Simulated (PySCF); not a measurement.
# C$_{4}$H$_{6}$Cl$_{2}$OSi (SMILES C#C[SiH2]OCC(Cl)Cl): what the fields show

Input file:

```
{"job": {"kind": "nmr", "xc": "PBE0", "basis": "pcSseg-1"}, "charge": 0, "multiplicity": 1}
C      3.433624    -0.839216     0.009756
C      2.565956    -0.014644     0.126913
Si     1.202186     1.234049     0.289036
O     -0.204984     0.641856    -0.288999
C     -0.946567    -0.444173     0.138470
C     -2.375326    -0.277097    -0.362192
Cl    -3.157518     1.076997     0.471859
Cl    -3.294988    -1.765051    -0.086120
H      4.197138    -1.557172    -0.089175
H      1.092726     1.552641     1.716305
H      1.360454     2.348657    -0.629763
H     -0.948087    -0.528055     1.231714
H     -0.531164    -1.371817    -0.278400
H     -2.394128    -0.057449    -1.431494
```

Run with:

```sh
OMP_NUM_THREADS=1 python probes_run.py task.json out
```

Geometry: GFN2-xTB.

The calculation used PySCF 2.14.0, PBE0/pcSseg-1, SCF density, gas phase, non-relativistic.

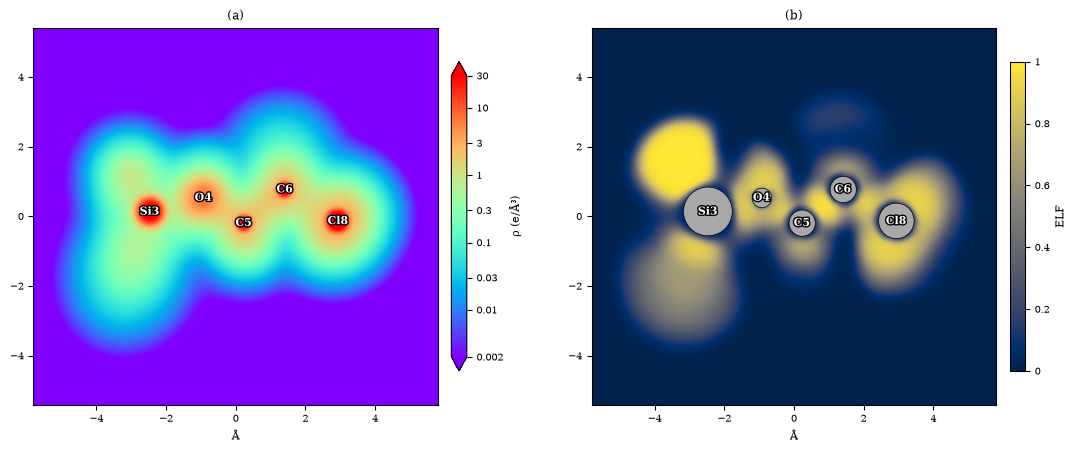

Figure 1. (a) total electron density; (b) ELF on the plane of atoms C5, C6 and Cl8. Grey discs cover the atomic cores in the ELF map.

> Describe what can be read from this map.

Atoms in the plane: Si, O, C and Cl. C–O (1.38 Å): ρ at the midpoint is about 2.1 e/Å³, with its minimum of 1.8 e/Å³ about 0.5 Å from C; the ELF peaks at about 0.90 between the atoms, as expected for a polar covalent bond. Si–O (1.63 Å): ρ is about 1.1 e/Å³ halfway; the ELF peaks at about 0.85 between the atoms: a polar covalent bond. C–Cl (1.77 Å): ρ is about 1.4 e/Å³ halfway; the ELF peaks at about 0.90 between the atoms; a covalent bond. The ELF also peaks beside Cl8 and O4, away from the bonds: lone-pair regions.

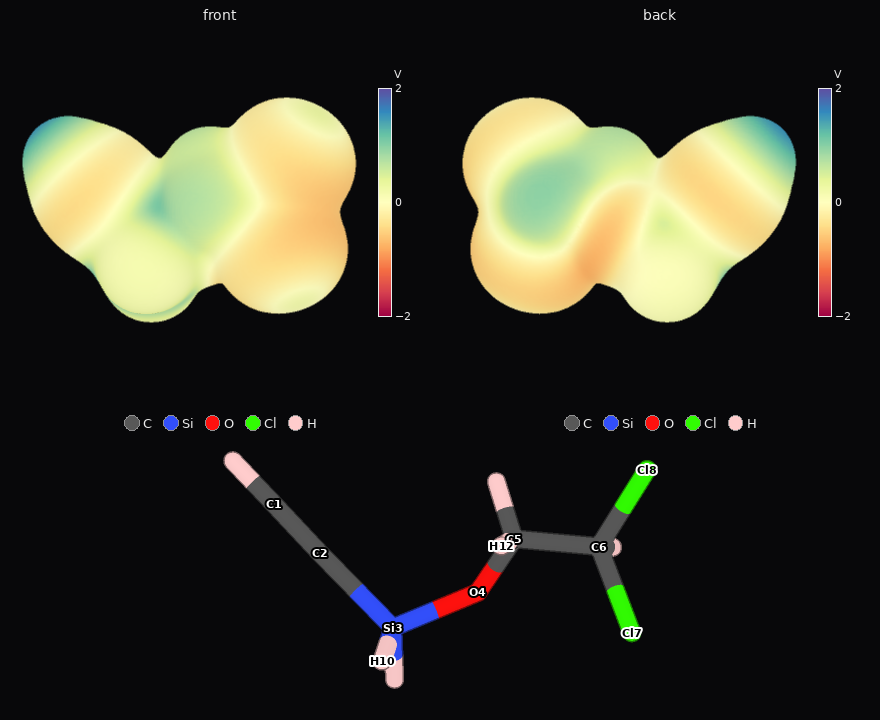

Figure 2. The electrostatic potential painted on the density surface at 0.001 e/bohr³, seen from the front and from behind; red is negative and blue positive. The bare structure is drawn below in the same view.

> Where is the surface potential most negative and most positive?

The most negative region (about −0.7 V) lies over O4 and Cl7, the most positive (about +1.5 V) over H9. Cl7 shows a σ-hole: about +0.2 V at the tip opposite its bond, against about −0.4 V on its flanks. Cl8 shows a σ-hole: about +0.3 V at the tip opposite its bond, against about −0.3 V on its flanks.

Cost: the PBE0/pcSseg-1 NMR shielding run behind this (14 atoms in its input) needed 68 s (wall time) on one thread of Arm Neoverse N1, with a peak memory of 0.82 GiB. The host was shared, so the time is rough.
